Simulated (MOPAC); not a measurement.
Run report: CH4BrGe, property calculation

System: CH4BrGe, multiplicity 2, SMILES [CH3][GeH][Br].
Method: PM7-, unrestricted, COSMO solvent methanol (MOPAC 23.2.5).

The geometry was optimised with PM7-.

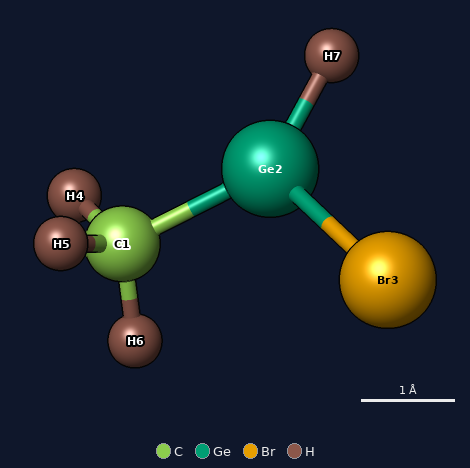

The structure (ball-and-stick view, seen at a tilt; atoms are numbered from 1 in the order of the input). Sticks mark near contacts. Bond lengths as drawn: Br–Ge 2.33 Å, C–Ge 1.83 Å, C–H 1.10 Å and Ge–H 1.46 Å.

Input file (ch4brge.mop)
```
PM7- 1SCF ESP SPIN EPS=32.6 LOCALIZE PRTINT UHF AUX(PRECISION=6) THREADS=1
properties of CH4BrGe

C     -0.593236 +1     0.468738 +1    -0.433175 +1
Ge     0.943489 +1    -0.454600 +1    -0.076524 +1
Br     0.561206 +1    -2.361414 +1     1.206472 +1
H     -0.398998 +1     1.289222 +1    -1.140981 +1
H     -1.018250 +1     0.906253 +1     0.480715 +1
H     -1.363261 +1    -0.178502 +1    -0.872600 +1
H      2.352983 +1    -0.276865 +1    -0.399693 +1
```

Run on 1 thread of Arm Neoverse V2, 24 GiB of memory available, shared host.

Command:
```bash
mopac ch4brge.mop
```

The program's output
```
MOPAC v23.2.5
PM7- CALCULATION RESULTS

 *  PM7        - The PM7 Hamiltonian to be used
 *  ESP        - ELECTROSTATIC POTENTIAL CALCULATION
 *  UHF        - UNRESTRICTED HARTREE-FOCK CALCULATION
 *  EPS=32.6   - USE COSMO IMPLICIT SOLVATION MODEL
 *  1SCF       - DO 1 SCF AND THEN STOP
 *  THREADS=1  - MULTI-THREADING NOT USED
 *  PRTINT     - INTERATOMIC DISTANCES TO BE PRINTED
 *  AUX        - OUTPUT AUXILIARY INFORMATION
 *  SPIN       - FINAL UHF SPIN MATRIX TO BE PRINTED
 *  LOCALIZE   - LOCALIZED ORBITALS TO BE PRINTED
PM7- 1SCF ESP SPIN EPS=32.6 LOCALIZE PRTINT UHF AUX(PRECISION=6) THREADS=1
 properties of CH4BrGe

   ATOM   CHEMICAL          X               Y               Z
  NUMBER   SYMBOL      (ANGSTROMS)     (ANGSTROMS)     (ANGSTROMS)

     1       C         -0.59323600  *   0.46873800  *  -0.43317500  *
     2      Ge          0.94348900  *  -0.45460000  *  -0.07652400  *
     3      Br          0.56120600  *  -2.36141400  *   1.20647200  *
     4       H         -0.39899800  *   1.28922200  *  -1.14098100  *
     5       H         -1.01825000  *   0.90625300  *   0.48071500  *
     6       H         -1.36326100  *  -0.17850200  *  -0.87260000  *
     7       H          2.35298300  *  -0.27686500  *  -0.39969300  *

          CARTESIAN COORDINATES

    NO.       ATOM           X           Y           Z

     1         C         -0.5932      0.4687     -0.4332
     2        Ge          0.9435     -0.4546     -0.0765
     3        Br          0.5612     -2.3614      1.2065
     4         H         -0.3990      1.2892     -1.1410
     5         H         -1.0183      0.9063      0.4807
     6         H         -1.3633     -0.1785     -0.8726
     7         H          2.3530     -0.2769     -0.3997

           Empirical Formula: C H4 Ge Br  =     7 atoms

      MOLECULAR POINT GROUP   :   C1

           The ESP method does not work with 'd' orbitals

           The ESP method does not work with 'd' orbitals

 *                                                                            *
 *     Error and normal termination messages reported in this calculation     *
 *                                                                            *
 *  The ESP method does not work with 'd' orbitals                            *
 * JOB ENDED NORMALLY                                                         *
 *                                                                            *

 TOTAL JOB TIME:             0.01 SECONDS

 == MOPAC DONE ==
```

Outcome

| quantity | value |
| --- | --- |
| outcome | refused by the program |

The program refused the input: “The ESP method does not work with 'd' orbitals”
